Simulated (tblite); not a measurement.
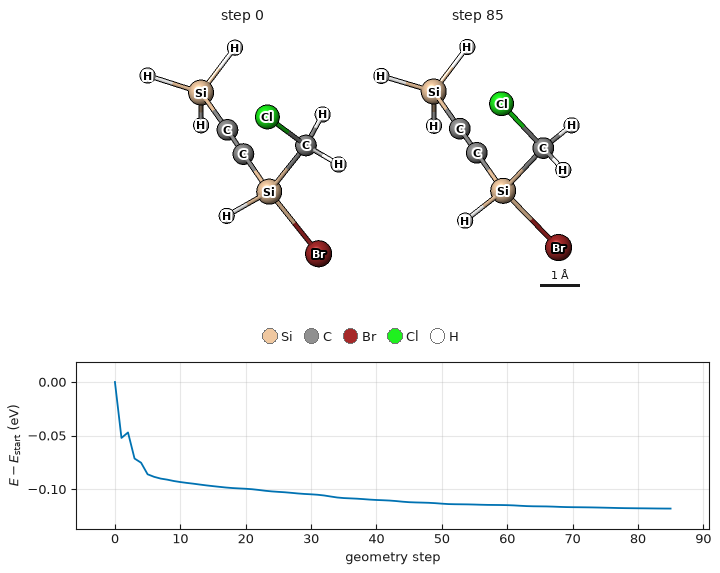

First and last geometry of a relaxation of C$_{3}$H$_{6}$BrClSi$_{2}$, with the history of the run. A ball-and-stick model, seen from a free direction.

Computed with GFN2-xTB geometry optimisation, gas phase (tblite). 

Question: Read the history and describe the run.

Answer: It converged. The largest move after the best rigid fit is that of the Cl atom, 0.50 Å. Largest moves by element: Cl 0.50 Å, H 0.48 Å, Br 0.22 Å, C 0.11 Å, Si 0.07 Å. Among the contacts that change: H–Si 1.492 → 1.454 Å, C–Si 1.873 → 1.905 Å, Br–Si 2.209 → 2.236 Å, C–H 1.110 → 1.089 Å. Among the angles between lasting bonds that change: Br–Si–C 112.2° → 105.4°, Si–C–Cl 112.8° → 108.9°, C–Si–C 106.4° → 110.2°. Among other motions, groups turn about C–Si by about 25°. After 85 geometry steps the energy has fallen by 0.118 eV.

The GFN2-xTB geometry optimisation behind this (13 atoms in its input) needed 1.5 s on one thread of Arm Neoverse N1, with a peak memory of 0.18 GiB. The host was shared with other jobs.
